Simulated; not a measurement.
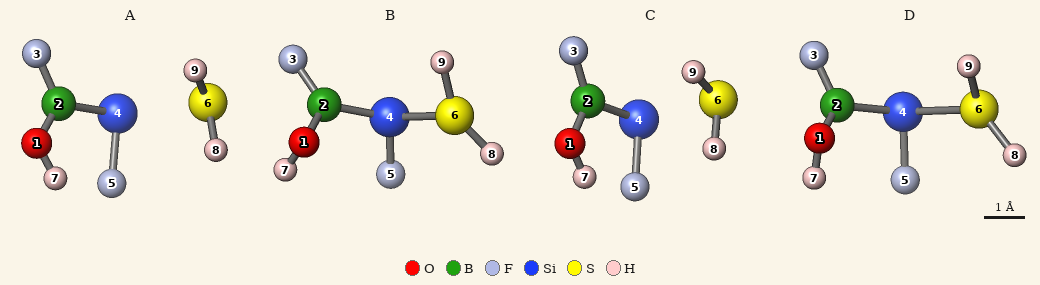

4 geometries from one relaxation of BSiH3SOF2, in shuffled order. The picture is a ball-and-stick view, seen at a tilt.

The run was meant to prepare an end point of a later path (hydrogen shift) calculation, from a guessed geometry; whether the relaxed structure still is that end point isn't judged here.

Theory: UKS PBE-D4/6-31G. (collinear spin; force threshold 0.02 eV/Å; at most 50 steps)

> Order the frames from highest to lowest energy.

B, D, A, C. They are steps 0, 4, 8, 19, at +86.8 kcal/mol, +32.5 kcal/mol, +5.66 kcal/mol relative to the last. The atom that moves furthest after the best rigid fit is H8 (1.09 Å). By element the largest moves are H 1.09 Å, Si 0.89 Å, F 0.87 Å, S 0.58 Å, O 0.40 Å, B 0.16 Å. Near-neighbour distances that change, for instance: Si4–S6 2.179 → 2.785 Å, B2–Si4 1.887 → 2.121 Å, Si4–F5 1.676 → 1.810 Å, O1–B2 1.480 → 1.376 Å. Bond angles that change, for instance: H8–S6–H9 149.5° → 94.7°, B2–Si4–F5 113.1° → 84.9°, F3–B2–Si4 120.3° → 126.2°. Among other motions, groups turn about O1–B2 by about 85°, B2–Si4 by about 70°. Over 19 geometry steps the energy falls by 86.8 kcal/mol. The largest force component goes from 3.2 to 0.017 eV/Å. The run took 73 s on 2 threads of Arm Neoverse V1, with other jobs on the host, peak memory 0.22 GiB.
